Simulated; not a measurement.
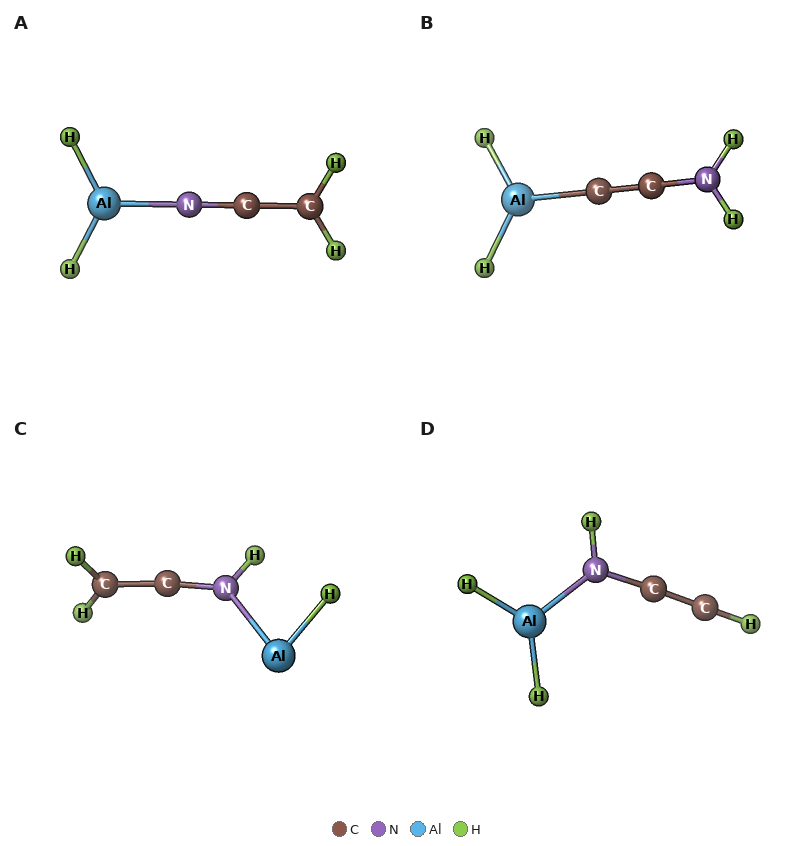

4 stationary structures of one formula. Geometries: PBE0-D4/def2-TZVP. Electronic energies: RHF-CCSD(T) (frozen core)/def2-TZVPP, without zero-point energy. No frequency run is at hand to confirm each as a minimum. Each is one conformer, not always the lowest.

Rank them by energy, lowest first.

Answer. A is lowest; D lies 17.9 kcal/mol above it (Cs), B lies 24.9 kcal/mol above it, C lies 44.7 kcal/mol above it (C1).

Timing: 4 timed runs behind this (CCSD(T)/def2-TZVPP; inputs of 8 atoms) took 30 to 33 s of wall time each, on 2 threads of Intel Xeon Platinum 8259CL. The hosts were shared with other jobs. The program was a development build.
